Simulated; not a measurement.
```xyz
13

Al   -0.3256   -0.5978    0.3994
O     1.4089   -1.4812    0.6321
O    -0.9684   -1.8848   -0.5415
O    -1.1323   -0.3177    1.8760
H     1.9840   -0.8961    0.1156
O     0.5018    0.6881   -0.3897
C     0.0812    1.8899   -0.9534
H     1.3200   -2.3138    0.1483
H    -1.8365   -2.2383   -0.3596
H    -0.9417    0.4399    2.4243
H    -0.5943    2.4480   -0.2906
H     0.9457    2.5322   -1.1554
H    -0.4425    1.7314   -1.9052
```

The product side of a reaction path; geometry: PBE0-D4/def2-TZVP.

Method: RKS PBE0-D4/def2-TZVPP.

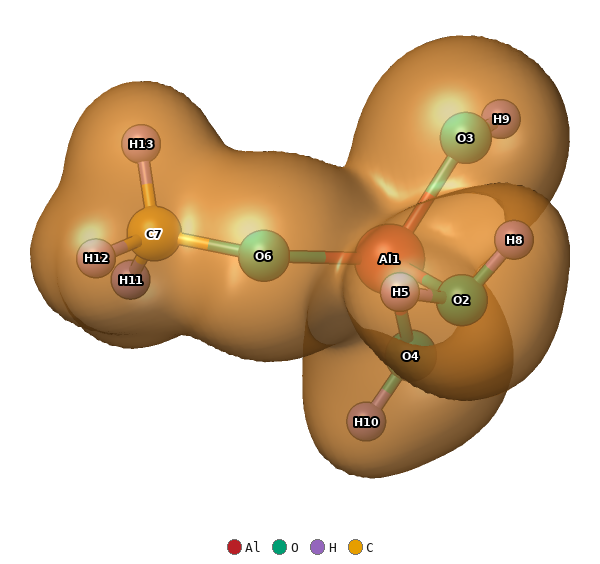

CH₇AlO₄. Isosurface of the electron density at 0.1 e/Å³ (orange), seen from one side.

How is the density connected at this value?

At this value the surface is in one piece. It bridges the sampled C–O (1.39 Å), Al–O (1.71 Å), O–H (0.95 Å) and Al–O (1.96 Å) contacts, where the density stays above the isovalue. On the grid the lowest density along these lines, outside the cores, is 1.8 e/Å³ (C–O, 1.39 Å), 0.76 e/Å³ (Al–O, 1.71 Å), 2.5 e/Å³ (O–H, 0.95 Å) and 0.38 e/Å³ (Al–O, 1.96 Å).

Run time: the PBE0-D4/def2-TZVPP run behind this (13 atoms in its input) took 1.8 s of wall time on 8 threads of Arm Neoverse V2. Launch command: `dft run in.yaml --threads 8 --pin off --events-out ev --progress --plain --max-ram 19148MiB`. The host was shared, and the program was a development build.
